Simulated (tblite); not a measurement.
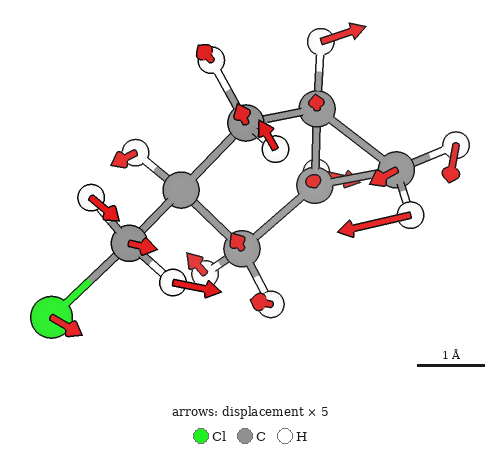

A relaxation of C$_{7}$H$_{11}$Cl. The starting structure is drawn; red arrows show the displacements, magnified 5 times. The two geometries are superimposed by the best rigid fit.

The picture is a ball-and-stick view, seen from a free direction.

Theory: GFN2-xTB geometry optimisation, gas phase (tblite). 

Atoms of which element are displaced furthest, and by how much?

Hydrogen: up to 0.24 Å, against 0.13 Å for chlorine.

Describe the change and its energy.

An H atom moves most after the best rigid fit: 0.24 Å. By element the largest moves are H 0.24 Å, Cl 0.13 Å, C 0.11 Å. Near-neighbour distances that change, for instance: C–C 1.561 → 1.540 Å, C–C 1.486 → 1.502 Å, C–H 1.106 → 1.090 Å, C–H 1.092 → 1.080 Å. Bond angles that change, for instance: C–C–C 121.9° → 116.6°, C–C–H 113.8° → 117.9°, C–C–H 114.7° → 117.8°. The energy falls by 11.2 kJ/mol in 59 geometry steps.

The GFN2-xTB geometry optimisation behind this (19 atoms in its input) took 0.67 s of wall time on one thread of Arm Neoverse N1, with a peak memory of 0.18 GiB. The host was shared with other jobs, which can slow a run.
